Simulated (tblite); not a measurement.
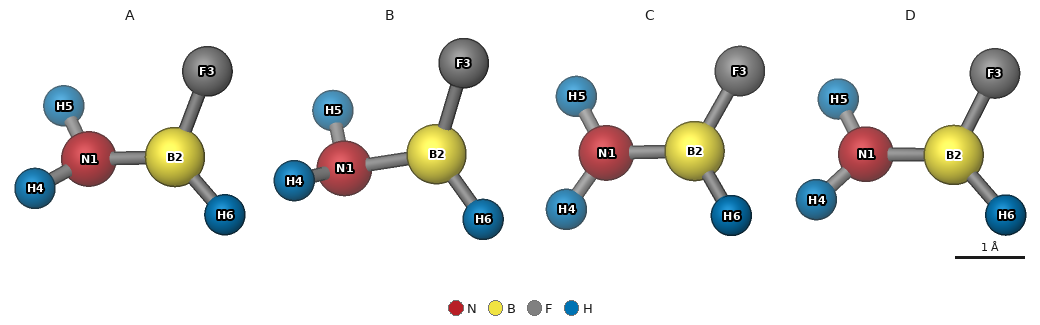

4 geometries from one relaxation of BNH3F, in shuffled order. Style: ball-and-stick. Shown at a tilt.

Method: GFN2-xTB geometry optimisation, gas phase in tblite 0.8.0. 

> Order the frames from highest to lowest energy.

B, A, D, C. They are steps 0, 6, 9, 30, at +109.3 kJ/mol, +51.8 kJ/mol, +24.2 kJ/mol relative to the last. The energy falls by 109.3 kJ/mol in 30 geometry steps. The largest move after the best rigid fit is that of H4, 0.71 Å. Largest moves by element: H 0.71 Å, F 0.49 Å, N 0.29 Å, B 0.08 Å. Some distances before and after: N1–B2 1.500 → 1.382 Å, B2–F3 1.451 → 1.334 Å, N1–H5 1.037 → 1.006 Å, N1–H4 1.024 → 1.003 Å. Among the angles between lasting bonds that change: B2–N1–H5 106.0° → 122.1°, B2–N1–H4 111.2° → 124.3°, N1–B2–H6 117.9° → 123.7°. The run took 0.04 s on 1 thread of Arm Neoverse V2, on a shared host.
